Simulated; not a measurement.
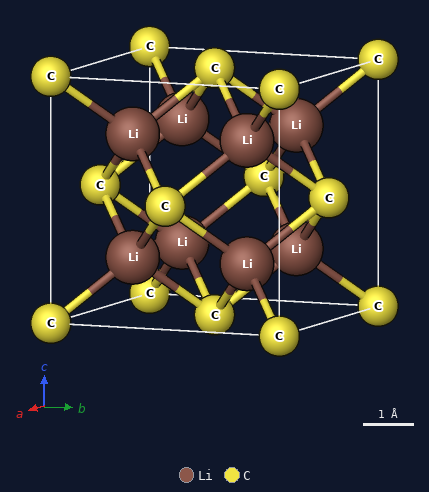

Fig. 1: The starting structure (ball-and-stick view of the cell 4 times as large as that of the calculation, set on its symmetry axes, seen slightly off an axis).

## Geometry relaxation of Li2C (part 1 of 2)

- system: Li2C (Fm-3m, 3 atoms in the cell)
- method: DFT PBE, scalar-relativistic, plane waves, PAW, spin-polarised

The structure was made by swapping elements on the sites of another compound; it need not be a known phase. It belongs to a series of runs on one base structure; here: anti-fluorite type (Fm-3m, No. 225). Figures and captions count atoms from 1; the log counts them from 0 in places.

The input:
```yaml
crystal:
  lattice:
    - [0.0, 2.4969530185, 2.4969530185]
    - [2.4969530185, 0.0, 2.4969530185]
    - [2.4969530185, 2.4969530185, 0.0]
  atoms:
    - { symbol: Li, position: [0.25, 0.25, 0.25] }
    - { symbol: Li, position: [0.75, 0.75, 0.75] }
    - { symbol: C, position: [0.0, 0.0, 0.0], spin: 1.1 }
basis:
  ecutwfc: 420
kpoints:
  mp_grid: { grid: [6, 6, 6] }
hamiltonian:
  xc: pbe
scf:
  occupations: { method: gaussian, width: 0.1 }
  lower_state_search: "off"
output:
  forces: true
  stress: true
  eigenvalues: true
  populations: true
magnetization:
  spin_polarized: true
relax:
  adjacent_minimum: "off"
  f_tol: 0.04
  max_steps: 70
  cell: { stress_tol: 0.4 }
```

Hardware: 1 thread of Arm Neoverse V1, 24 GiB of memory available, shared host.

Run as:
```bash
dft run input.yaml --threads 1 --pin off --max-ram 2560MiB --backend cpu --events-out ev --progress --plain --runs-dir out
```

Log:
```
Engine: dft, aarch64-unknown-linux-gnu
Pseudopotentials: kind: paw
Pseudopotential: Li, paw, valence charge 3, recommended cutoff 420 eV (normal), Li.paw
Pseudopotential: C, paw, valence charge 4, recommended cutoff 420 eV (normal), C.paw
Functional definition: PBE
  parameter kappa = 0.804
  parameter beta = 0.06672455060314922
  exchange = pbe_x(kappa = kappa, mu = beta*pi^2/3)
  correlation = pbe_c(beta = beta)
Crystal: 3 atoms, lattice volume = 31.136 Å³
Basis set: ecut = 420 eV, 609 PW (Γ), exchange–correlation on 48×48×48 points (8 copies of the dense FFT grid, shifted against one another)
Bands: 10, of which v1, the nominal top of the filled ones, is band 5 counted from 1 (4 counted from 0)
Symmetry: 48 space group operations
Space group: Fm-3m (ITA 225), of the structure as read, at distance tolerance 3.1e-5 Å
Magnetic group: BNS 225.116 (UNI 1618), of the structure as read, at distance tolerance 3.1e-5 Å
k-points: 16 of 216
Non-local potential: Li, projectors of the file, l = 0: 3, l = 1: 2, l = 2: 1
Non-local potential: C, projectors of the file, l = 0: 2, l = 1: 2, l = 2: 1
PAW form: soft (Blöchl's): semilocal exchange-correlation on the pseudo side does not see the compensation charge
PAW one-centre angular grid: Li, 110 points (default); XC on 64 Gauss nodes
PAW one-centre angular grid: C, 110 points (default); XC on 64 Gauss nodes
Initial density: superposition of atomic densities (chi_scale 0.1, normalization cell, long waves kept (reshape's long-wave potential 0.00 eV rms))
Starting moments: Σ|m| = 1.1 μB on 1 of 3 sites
Initial wavefunctions: pseudopotential atomic-orbital guess
Functional: x = pbe(κ = 0.804, μ = 0.2195149727645171), c = pbe(β = 0.06672455060314922)
iter 1 solved again at ethr=2.36e-3 eV; its pass at ethr=3.10e-3 eV (dr2=2.36e-1 eV) is discarded
SCF iter   1: F=—  HF=-657.642670 eV  |F-HF|=—  |Δ(HF+E_count)|=         —  Δρ=1.56e-2 (↑1.56e-2 ↓1.07e-2)  dr2=2.30e-1  dr2_m=7.32e-3  M=1.222 μB ∫|m|=1.225 μB  β_m=1.00  ethr=2.36e-3  ⟨swp⟩=1.0  Hψ=2346  notcnv=0
preconditioner: auto → none  [metal: Δε(μ)=0.065 eV  Ē_g=11.443 eV  σ=0.100 eV  W_gap=0.34  n_scr=8 (ndim 8)  ℏωp=16.3 eV  f_vac=0.000  D(μ)=2.36/eV (n_scr^D=26)  sad-step TF]
SCF iter   2: F=—  HF=-657.582848 eV  |F-HF|=—  |Δ(HF+E_count)|=   5.98e-2  Δρ=1.12e-2 (↑1.12e-2 ↓8.33e-3)  dr2=1.40e-1  dr2_m=2.00e-3  M=1.268 μB ∫|m|=1.274 μB  β_m=1.00  ethr=2.30e-3  ⟨swp⟩=1.6  Hψ=381  notcnv=0
SCF iter   3: F=—  HF=-657.551622 eV  |F-HF|=—  |Δ(HF+E_count)|=   3.12e-2  Δρ=3.38e-3 (↑3.38e-3 ↓2.71e-3)  dr2=8.84e-3  dr2_m=7.65e-5  M=1.274 μB ∫|m|=1.282 μB  β_m=1.00  ethr=1.40e-3  ⟨swp⟩=2.2  Hψ=567  notcnv=0
SCF iter   4: F=—  HF=-657.555252 eV  |F-HF|=—  |Δ(HF+E_count)|=   3.63e-3  Δρ=1.58e-3 (↑1.58e-3 ↓1.54e-3)  dr2=2.18e-3  dr2_m=2.53e-4  M=1.299 μB ∫|m|=1.307 μB  β_m=1.00  ethr=8.84e-5  ⟨swp⟩=1.5  Hψ=355  notcnv=0
SCF iter   5: F=—  HF=-657.557233 eV  |F-HF|=—  |Δ(HF+E_count)|=   1.98e-3  Δρ=1.12e-3 (↑1.12e-3 ↓1.06e-3)  dr2=1.95e-4  dr2_m=2.14e-4  M=1.325 μB ∫|m|=1.334 μB  β_m=1.00  ethr=2.18e-5  ⟨swp⟩=1.4  Hψ=353  notcnv=0
SCF iter   6: F=—  HF=-657.558110 eV  |F-HF|=—  |Δ(HF+E_count)|=   8.77e-4  Δρ=7.40e-4 (↑7.40e-4 ↓7.27e-4)  dr2=4.59e-6  dr2_m=1.52e-4  M=1.348 μB ∫|m|=1.356 μB  β_m=1.00  ethr=1.95e-6  ⟨swp⟩=2.7  Hψ=465  notcnv=0
SCF iter   7: F=—  HF=-657.558744 eV  |F-HF|=—  |Δ(HF+E_count)|=   6.34e-4  Δρ=9.29e-4 (↑9.29e-4 ↓7.13e-4)  dr2=2.53e-5  dr2_m=1.91e-4  M=1.372 μB ∫|m|=1.381 μB  β_m=1.00  ethr=4.59e-8  ⟨swp⟩=2.5  Hψ=453  notcnv=0
SCF iter   8: F=—  HF=-657.559256 eV  |F-HF|=—  |Δ(HF+E_count)|=   5.12e-4  Δρ=8.83e-4 (↑8.83e-4 ↓7.47e-4)  dr2=1.11e-5  dr2_m=1.89e-4  M=1.397 μB ∫|m|=1.406 μB  β_m=1.00  ethr=4.59e-8  ⟨swp⟩=2.5  Hψ=453  notcnv=0
SCF iter   9: F=—  HF=-657.559724 eV  |F-HF|=—  |Δ(HF+E_count)|=   4.68e-4  Δρ=9.91e-4 (↑9.91e-4 ↓7.31e-4)  dr2=3.95e-5  dr2_m=2.09e-4  M=1.423 μB ∫|m|=1.433 μB  β_m=1.00  ethr=4.59e-8  ⟨swp⟩=2.2  Hψ=436  notcnv=0
SCF iter  10: F=—  HF=-657.560199 eV  |F-HF|=—  |Δ(HF+E_count)|=   4.75e-4  Δρ=1.25e-3 (↑1.25e-3 ↓6.75e-4)  dr2=1.90e-4  dr2_m=2.53e-4  M=1.450 μB ∫|m|=1.460 μB  β_m=1.00  ethr=4.59e-8  ⟨swp⟩=2.2  Hψ=429  notcnv=0
SCF iter  11: F=—  HF=-657.560657 eV  |F-HF|=—  |Δ(HF+E_count)|=   4.58e-4  Δρ=1.39e-3 (↑1.39e-3 ↓6.34e-4)  dr2=3.30e-4  dr2_m=2.73e-4  M=1.477 μB ∫|m|=1.487 μB  β_m=1.00  ethr=4.59e-8  ⟨swp⟩=2.2  Hψ=442  notcnv=0
SCF iter  12: F=—  HF=-657.561144 eV  |F-HF|=—  |Δ(HF+E_count)|=   4.87e-4  Δρ=1.61e-3 (↑1.61e-3 ↓5.76e-4)  dr2=6.47e-4  dr2_m=3.03e-4  M=1.505 μB ∫|m|=1.515 μB  β_m=1.00  ethr=4.59e-8  ⟨swp⟩=2.2  Hψ=452  notcnv=0
SCF iter  13: F=—  HF=-657.561542 eV  |F-HF|=—  |Δ(HF+E_count)|=   3.98e-4  Δρ=1.63e-3 (↑1.63e-3 ↓5.28e-4)  dr2=7.48e-4  dr2_m=2.86e-4  M=1.530 μB ∫|m|=1.541 μB  β_m=1.00  ethr=4.59e-8  ⟨swp⟩=2.2  Hψ=447  notcnv=0
SCF iter  14: F=—  HF=-657.562132 eV  |F-HF|=—  |Δ(HF+E_count)|=   5.90e-4  Δρ=2.04e-3 (↑2.04e-3 ↓5.10e-4)  dr2=1.66e-3  dr2_m=3.40e-4  M=1.556 μB ∫|m|=1.566 μB  β_m=1.00  ethr=4.59e-8  ⟨swp⟩=2.6  Hψ=456  notcnv=0
SCF iter  15: F=—  HF=-657.562323 eV  |F-HF|=—  |Δ(HF+E_count)|=   1.91e-4  Δρ=1.81e-3 (↑1.81e-3 ↓4.49e-4)  dr2=1.35e-3  dr2_m=2.59e-4  M=1.577 μB ∫|m|=1.588 μB  β_m=1.00  ethr=4.59e-8  ⟨swp⟩=2.4  Hψ=445  notcnv=0
SCF iter  16: F=—  HF=-657.562450 eV  |F-HF|=—  |Δ(HF+E_count)|=   1.28e-4  Δρ=1.57e-3 (↑1.57e-3 ↓3.85e-4)  dr2=1.06e-3  dr2_m=1.86e-4  M=1.594 μB ∫|m|=1.605 μB  β_m=1.00  ethr=4.59e-8  ⟨swp⟩=2.3  Hψ=447  notcnv=0
SCF iter  17: F=—  HF=-657.562507 eV  |F-HF|=—  |Δ(HF+E_count)|=   5.71e-5  Δρ=1.29e-3 (↑1.29e-3 ↓3.15e-4)  dr2=7.39e-4  dr2_m=1.21e-4  M=1.608 μB ∫|m|=1.619 μB  β_m=0.30  ethr=4.59e-8  ⟨swp⟩=2.3  Hψ=443  notcnv=0
Mixer restart at iter 17: flushing history
spin-set hold released at iteration 17 (site moments' squared step at or under half its running peak, from the soft ceiling on): the magnetisation degrees of freedom join the quasi-Newton model from the next iteration; the mixer history was flushed
SCF iter  18: F=—  HF=-657.562382 eV  |F-HF|=—  |Δ(HF+E_count)|=   1.25e-4  Δρ=5.99e-4 (↑5.99e-4 ↓2.71e-4)  dr2=7.45e-5  dr2_m=4.88e-5  M=1.608 μB ∫|m|=1.619 μB  β_m=0.39  ethr=4.59e-8  ⟨swp⟩=2.9  Hψ=522  notcnv=0
SCF iter  19: F=—  HF=-657.562376 eV  |F-HF|=—  |Δ(HF+E_count)|=   6.16e-6  Δρ=3.15e-4 (↑3.15e-4 ↓2.92e-4)  dr2=1.82e-6  dr2_m=2.59e-5  M=1.612 μB ∫|m|=1.623 μB  β_m=0.68  ethr=4.59e-8  ⟨swp⟩=2.9  Hψ=486  notcnv=0
SCF iter  20: F=—  HF=-657.562467 eV  |F-HF|=—  |Δ(HF+E_count)|=   9.15e-5  Δρ=2.21e-4 (↑2.21e-4 ↓1.74e-4)  dr2=1.19e-6  dr2_m=1.10e-5  M=1.628 μB ∫|m|=1.640 μB  β_m=0.77  ethr=1.82e-8  ⟨swp⟩=2.2  Hψ=479  notcnv=0
SCF iter  21: F=—  HF=-657.562500 eV  |F-HF|=—  |Δ(HF+E_count)|=   3.25e-5  Δρ=1.96e-5 (↑9.70e-6 ↓1.96e-5)  dr2=3.04e-7  dr2_m=1.52e-8  M=1.642 μB ∫|m|=1.654 μB  β_m=0.85  ethr=1.19e-8  ⟨swp⟩=2.4  Hψ=466  notcnv=0
iter 22 did not close the SCF: its close was put off for a magnetic moment that had not settled (scf_convergence_deferred on its scf_iter line)
SCF iter  22: F=-657.562500 eV  HF=-657.562500 eV  |F-HF|=1.39e-8  |Δ(HF+E_count)|=   9.48e-8  Δρ=3.87e-6 (↑3.87e-6 ↓3.70e-6)  dr2=1.11e-9  dr2_m=3.75e-9  M=1.643 μB ∫|m|=1.655 μB  β_m=0.92  ethr=1.00e-9  ⟨swp⟩=2.4  Hψ=1043  notcnv=0
iter 23 did not close the SCF: its close was put off until two iterations running show no level that it waits for move by more than its bar (scf_convergence_deferred on its scf_iter line)
SCF iter  23: F=-657.562500 eV  HF=-657.562500 eV  |F-HF|=3.59e-11  |Δ(HF+E_count)|=   2.64e-8  Δρ=4.01e-7 (↑4.01e-7 ↓2.38e-7)  dr2=1.20e-11  dr2_m=2.80e-11  M=1.643 μB ∫|m|=1.655 μB  β_m=0.96  ethr=1.11e-11  ⟨swp⟩=1.1  Hψ=944  notcnv=0
SCF iter  24: F=-657.562500 eV  HF=-657.562500 eV  |F-HF|=2.84e-12  |Δ(HF+E_count)|=  5.08e-11  Δρ=9.64e-8 (↑9.64e-8 ↓8.02e-8)  dr2=2.26e-13  dr2_m=2.20e-12  M=1.643 μB ∫|m|=1.655 μB  ethr=1.00e-12  ⟨swp⟩=1.0  Hψ=825  notcnv=0
SCF 1 converged in 24 iterations: F = -657.562500 eV  dr2 = 2.26e-13
  greatest PAW one-centre occupation: 1.000 electrons in one spin orbital (limit 2), on the Li atom at site 1 (counted from 0), in its partial waves of l = 0
relax step   1: F+E_penalty+E_count = -657.56249997 eV  Δ(F+E_penalty+E_count) = +0.000e0 eV  max|allowed force component| = 3.238e-17 eV/Å  Δτ_max = 0.0000 Å  P = +5.456 GPa  Ω = 31.136 Å³  (24 SCF iters, accepted)
Crystal: 3 atoms, lattice volume = 32.543 Å³
Initial density: handed on by an earlier stage of this run
Starting moments: Σ|m| = 1.1 μB on 1 of 3 sites; this step starts from the density that it was given
Initial wavefunctions: those handed on with the density
iter 1 solved again at ethr=2.09e-5 eV; its pass at ethr=3.10e-3 eV (dr2=2.09e-3 eV) is discarded
SCF iter   1: F=—  HF=-657.597837 eV  |F-HF|=—  |Δ(HF+E_count)|=         —  Δρ=1.15e-3 (↑1.15e-3 ↓9.99e-4)  dr2=2.09e-3  dr2_m=3.14e-6  M=1.668 μB ∫|m|=1.681 μB  β_m=0.30  ethr=2.09e-5  ⟨swp⟩=1.0  Hψ=2326  notcnv=0
preconditioner: auto → none  [metal: Δε(μ)=0.067 eV  Ē_g=11.188 eV  σ=0.100 eV  W_gap=0.35  n_scr=8 (ndim 8)  ℏωp=15.9 eV  f_vac=0.000  D(μ)=1.64/eV (n_scr^D=14)]
SCF iter   2: F=—  HF=-657.597220 eV  |F-HF|=—  |Δ(HF+E_count)|=   6.17e-4  Δρ=5.26e-4 (↑2.72e-4 ↓5.26e-4)  dr2=2.07e-4  dr2_m=1.82e-5  M=1.674 μB ∫|m|=1.687 μB  β_m=0.37  ethr=2.09e-5  ⟨swp⟩=1.6  Hψ=354  notcnv=0
SCF iter   3: F=—  HF=-657.597138 eV  |F-HF|=—  |Δ(HF+E_count)|=   8.15e-5  Δρ=3.39e-4 (↑3.39e-4 ↓2.82e-4)  dr2=1.62e-5  dr2_m=2.44e-5  M=1.678 μB ∫|m|=1.690 μB  β_m=0.68  ethr=2.07e-6  ⟨swp⟩=1.8  Hψ=380  notcnv=0
SCF iter   4: F=—  HF=-657.597149 eV  |F-HF|=—  |Δ(HF+E_count)|=   1.10e-5  Δρ=1.16e-4 (↑1.16e-4 ↓8.41e-5)  dr2=5.98e-7  dr2_m=2.96e-6  M=1.683 μB ∫|m|=1.696 μB  β_m=0.84  ethr=1.62e-7  ⟨swp⟩=2.2  Hψ=463  notcnv=0
iter 5 did not close the SCF: its close was put off for a magnetic moment that had not settled (scf_convergence_deferred on its scf_iter line)
SCF iter   5: F=-657.597153 eV  HF=-657.597153 eV  |F-HF|=6.32e-8  |Δ(HF+E_count)|=   4.16e-6  Δρ=3.72e-5 (↑3.72e-5 ↓1.86e-5)  dr2=2.06e-7  dr2_m=2.23e-7  M=1.685 μB ∫|m|=1.698 μB  β_m=0.92  ethr=3.00e-9  ⟨swp⟩=4.7  Hψ=1382  notcnv=0
SCF iter   6: F=-657.597153 eV  HF=-657.597153 eV  |F-HF|=2.91e-9  |Δ(HF+E_count)|=   3.00e-7  Δρ=1.20e-6 (↑1.04e-6 ↓1.20e-6)  dr2=3.66e-10  dr2_m=2.40e-10  M=1.686 μB ∫|m|=1.698 μB  ethr=2.06e-9  ⟨swp⟩=2.0  Hψ=951  notcnv=0
SCF 2 converged in 6 iterations: F = -657.597153 eV  dr2 = 3.66e-10
relax step   2: F+E_penalty+E_count = -657.59715349 eV  Δ(F+E_penalty+E_count) = -3.465e-2 eV  max|allowed force component| = 1.480e-16 eV/Å  Δτ_max = 0.0000 Å  P = +2.801 GPa  Ω = 32.543 Å³  energy of the carried Pulay correction = -1.289e-3 eV  (6 SCF iters, dr2 threshold 3.00e-7 eV, accepted)
Crystal: 3 atoms, lattice volume = 34.171 Å³
Basis set: ecut = 420 eV, 645 PW (Γ), exchange–correlation on 48×48×48 points (8 copies of the dense FFT grid, shifted against one another)
iter 1 solved again at ethr=2.45e-5 eV; its pass at ethr=3.10e-3 eV (dr2=2.45e-3 eV) is discarded
SCF iter   1: F=—  HF=-657.611647 eV  |F-HF|=—  |Δ(HF+E_count)|=         —  Δρ=1.42e-3 (↑1.42e-3 ↓8.67e-4)  dr2=2.46e-3  dr2_m=3.20e-5  M=1.705 μB ∫|m|=1.719 μB  β_m=0.30  ethr=2.45e-5  ⟨swp⟩=1.0  Hψ=2362  notcnv=0
preconditioner: auto → none  [metal: Δε(μ)=0.092 eV  Ē_g=10.879 eV  σ=0.100 eV  W_gap=0.43  n_scr=8 (ndim 8)  ℏωp=15.6 eV  f_vac=0.000  D(μ)=1.38/eV (n_scr^D=14)]
SCF iter   2: F=—  HF=-657.610929 eV  |F-HF|=—  |Δ(HF+E_count)|=   7.17e-4  Δρ=3.95e-4 (↑3.95e-4 ↓3.59e-4)  dr2=2.51e-4  dr2_m=3.08e-6  M=1.708 μB ∫|m|=1.722 μB  β_m=0.37  ethr=2.45e-5  ⟨swp⟩=1.6  Hψ=357  notcnv=0
SCF iter   3: F=—  HF=-657.610815 eV  |F-HF|=—  |Δ(HF+E_count)|=   1.14e-4  Δρ=2.09e-4 (↑2.09e-4 ↓1.28e-4)  dr2=2.11e-5  dr2_m=3.76e-6  M=1.709 μB ∫|m|=1.723 μB  β_m=0.66  ethr=2.51e-6  ⟨swp⟩=1.8  Hψ=380  notcnv=0
iter 4 did not close the SCF: its close was put off for a magnetic moment that had not settled (scf_convergence_deferred on its scf_iter line)
SCF iter   4: F=-657.610798 eV  HF=-657.610798 eV  |F-HF|=1.50e-7  |Δ(HF+E_count)|=   1.76e-5  Δρ=1.79e-5 (↑1.79e-5 ↓1.37e-5)  dr2=3.91e-8  dr2_m=6.57e-8  M=1.710 μB ∫|m|=1.723 μB  β_m=0.72  ethr=3.00e-9  ⟨swp⟩=3.6  Hψ=1682  notcnv=0
iter 5 did not close the SCF: its close was put off for a magnetic moment that had not settled (scf_convergence_deferred on its scf_iter line)
SCF iter   5: F=-657.610798 eV  HF=-657.610798 eV  |F-HF|=5.85e-9  |Δ(HF+E_count)|=   1.84e-7  Δρ=9.85e-6 (↑9.85e-6 ↓4.88e-6)  dr2=1.18e-8  dr2_m=1.63e-8  M=1.710 μB ∫|m|=1.724 μB  β_m=0.86  ethr=3.91e-10  ⟨swp⟩=1.9  Hψ=929  notcnv=0
SCF iter   6: F=-657.610798 eV  HF=-657.610798 eV  |F-HF|=4.53e-10  |Δ(HF+E_count)|=   1.62e-8  Δρ=1.68e-6 (↑1.68e-6 ↓1.22e-6)  dr2=1.89e-10  dr2_m=6.41e-10  M=1.710 μB ∫|m|=1.724 μB  ethr=1.18e-10  ⟨swp⟩=1.6  Hψ=892  notcnv=0
SCF 3 converged in 6 iterations: F = -657.610798 eV  dr2 = 1.89e-10
relax step   3: F+E_penalty+E_count = -657.61079794 eV  Δ(F+E_penalty+E_count) = -1.364e-2 eV  max|allowed force component| = 1.218e-16 eV/Å  Δτ_max = 0.0000 Å  P = +0.253 GPa  Ω = 34.171 Å³  energy of the carried Pulay correction = -2.712e-3 eV  (6 SCF iters, dr2 threshold 3.00e-7 eV, accepted)
Basis set: ecut = 420 eV, 645 PW (Γ), exchange–correlation on 50×50×50 points (8 copies of the dense FFT grid, shifted against one another)
Initial wavefunctions: pseudopotential atomic-orbital guess (no wavefunctions were taken with the density)
iter 1 solved again at ethr=3.20e-6 eV; its pass at ethr=3.10e-3 eV (dr2=3.20e-4 eV) is discarded
```

The PBE cell relaxation behind this (3 atoms in its input) took 5.5 s of wall time on one thread of Arm Neoverse V1. The machine was shared with other jobs. The program was a development build.
